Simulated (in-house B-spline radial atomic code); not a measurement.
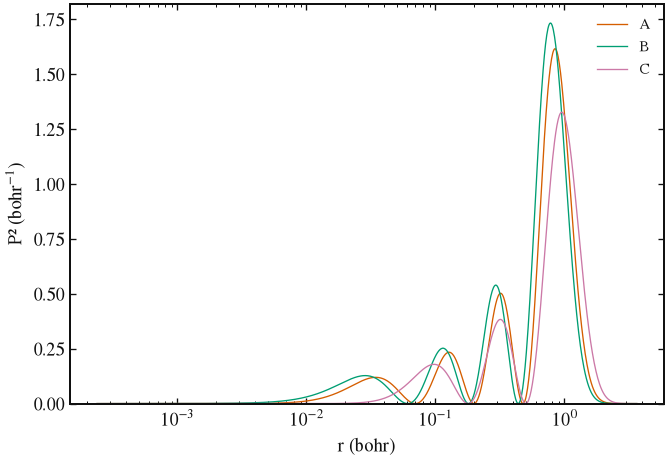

Po¹¹⁺ (Z = 84, 73 electrons); electrons: [Xe] 4f14 5d5 (open shells shared over both j by 2j + 1). All numbers are computed, not measured: Dirac-Hartree-Fock, average of configuration, Fermi nucleus, basis-set limit (an in-house B-spline radial code).

The plot shows the radial probability densities P² (large components) of 5p3/2, 5d5/2 and 5p1/2.

> Which curve belongs to which orbital?

A is 5p3/2; B is 5p1/2; C is 5d5/2. 5p1/2: outer maximum at 0.779 bohr, ⟨r⟩ = 0.836 bohr, 3 nodes, eigenvalue −320.0 eV; 5p3/2: outer maximum at 0.845 bohr, ⟨r⟩ = 0.904 bohr, 3 nodes, eigenvalue −289.5 eV; 5d5/2: outer maximum at 0.954 bohr, ⟨r⟩ = 1.04 bohr, 2 nodes, eigenvalue −209.2 eV.

Cost: a run of the calculation behind this took 1 s of wall time on one thread (processor not recorded).
